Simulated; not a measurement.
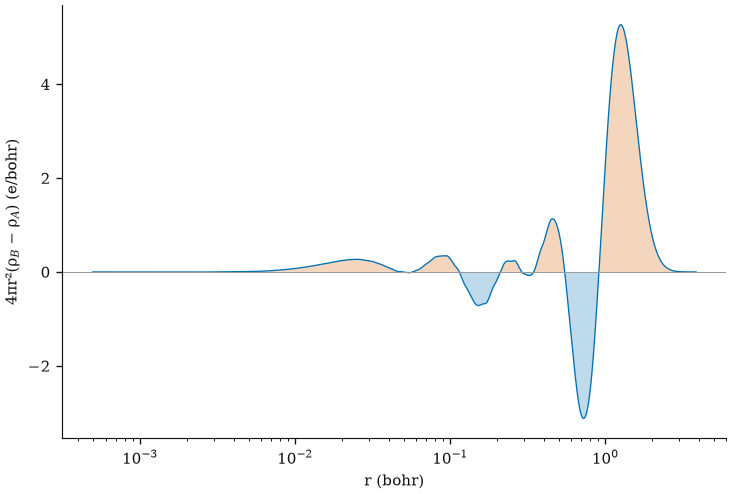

Two charge states of nobelium were computed: No¹¹⁺ in [Rn] 5f5 (high spin); No¹⁴⁺ in [Xe] 4f14 5d10 5f7 6s2 6p1 (high spin). Theory: scalar-relativistic Kohn-Sham, PBEsol, spin-polarised, spherical densities, finite nucleus (computed with the in-house radial solver).

The plot shows the radial density of run B less that of run A; on the logarithmic r axis, areas aren't charges.

Q: Which run is A and which is B? Where does the charge move?

Answer: A is No¹⁴⁺ in [Xe] 4f14 5d10 5f7 6s2 6p1 (high spin); B is No¹¹⁺ in [Rn] 5f5 (high spin). B holds 3.8 electrons more than A where the difference is positive (most at r = 1.3 bohr) and 0.75 electrons fewer where it is negative (most at r = 0.73 bohr), a net change of +3. The energy of B less that of A is −628.2 eV.

Of two timed runs behind this, the shorter took 0.4 s of wall time and the longer 0.41 s, on one thread (processor not recorded).
